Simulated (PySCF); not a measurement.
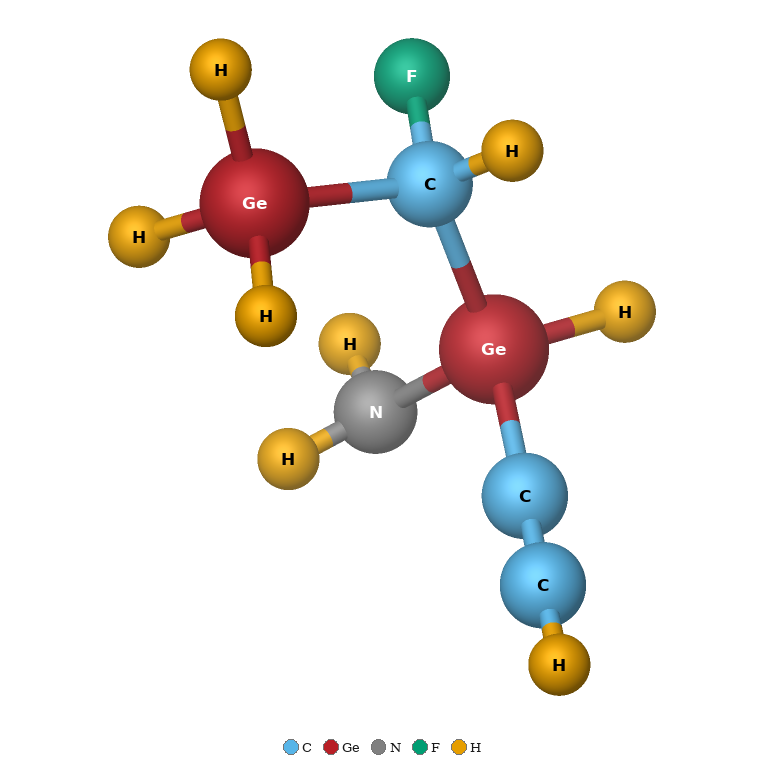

Computed geometry: GFN2-xTB optimisation. No frequency run is at hand to confirm it as a minimum. Method: B3LYP/def2-SVPD, gas phase (PySCF 2.14.0). Excitations: vertical, linear response.

Computed properties:

The species is C3H8FGe2N (`C#[C][Ge@@H]([NH2])[C@@H](F)[GeH3]`).
- dipole moment: 1.39 D
- HOMO energy (Kohn–Sham orbital): −7.14 eV
- LUMO energy (Kohn–Sham orbital): −0.53 eV
- HOMO–LUMO gap: 6.61 eV
- mean static polarisability: 102.9 bohr³
- lowest vertical singlet excitation: 5.64 eV
- its oscillator strength: 0.007
- brightest of the 8 lowest singlets: 6.47 eV
- its oscillator strength: 0.07

The geometry is semi-empirical. Around Ge such bond lengths and angles can be off by a tenth of an ångström or more and by several degrees, and values that hang on the shape move with them.

Cost: the TDDFT B3LYP/def2-SVPD run behind this (15 atoms in its input) took 80 s of wall time on one thread of Arm Neoverse V1, with a peak memory of 0.96 GiB. The host was shared, so the time is rough.
